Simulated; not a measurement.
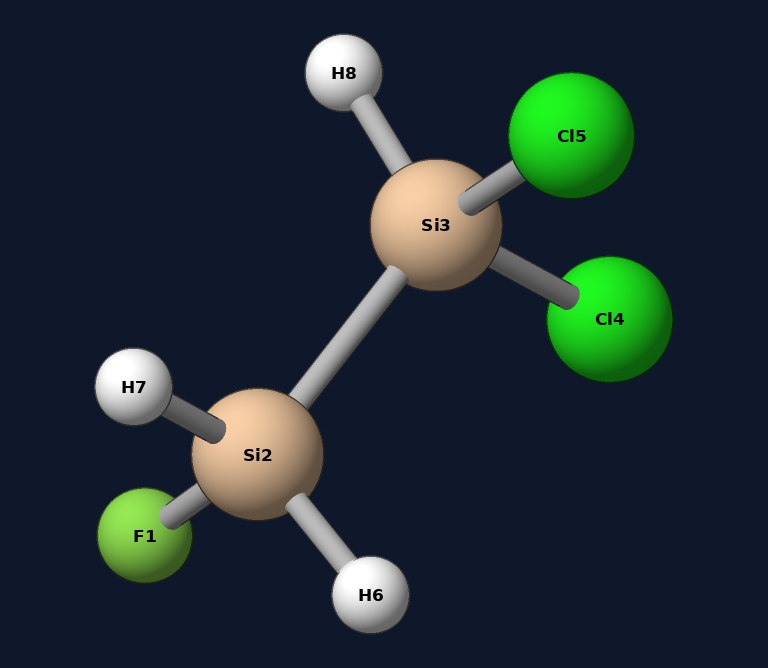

The questions are on Mulliken charges. The geometry was computed by an optimisation with PBE0-D4/def2-TZVP. Level of theory: RKS r2SCAN-D4/def2-TZVPP.

List the Mulliken charges.

```csv
atom,value (e)
F1,−0.32
Si2,0.50
Si3,0.48
Cl4,−0.22
Cl5,−0.23
H6,−0.07
H7,−0.07
H8,−0.07
```

Mulliken values depend strongly on the basis set and can even reverse the polarity of a bond.

Time and hardware: the r2SCAN-D4/def2-TZVPP single point behind this (8 atoms in its input) took 3.4 s of wall time on 4 threads of Intel Xeon at 2.6 GHz. The host was shared with other jobs. The program was a development build.
